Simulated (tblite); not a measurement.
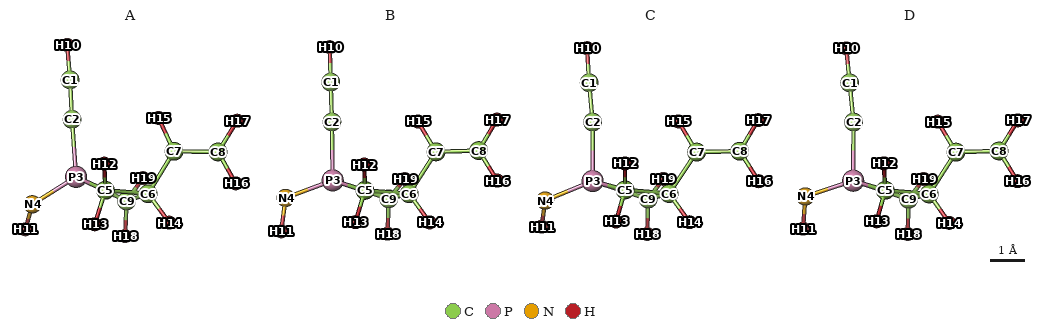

4 geometries from one relaxation of C7H10NP, in shuffled order. A ball-and-stick model, seen at a tilt.

All numbers below come from GFN2-xTB geometry optimisation, gas phase (tblite 0.8.0). 

> Put them in the order of the run, from the start to the converged end.

A, C, D, B. They are steps 0, 23, 32, 82, at +19.0 kcal/mol, +2.20 kcal/mol, +1.16 kcal/mol relative to the last. The energy falls by 19.0 kcal/mol in 82 geometry steps. N4 moves most after the best rigid fit: 0.44 Å. Largest moves by element: N 0.44 Å, H 0.43 Å, P 0.17 Å, C 0.11 Å. Near-neighbour distances that change, for instance: P3–C5 1.794 → 1.874 Å, P3–C9 1.801 → 1.873 Å, C5–C6 1.520 → 1.548 Å, C7–C8 1.347 → 1.320 Å. Bond angles that change, for instance: N4–P3–C5 111.6° → 128.7°, P3–N4–H11 127.8° → 115.6°, N4–P3–C9 117.5° → 128.7°. Groups turn about P3–N4 by about 65°. The run took 0.69 s on 1 thread of Arm Neoverse V1, on a shared host.
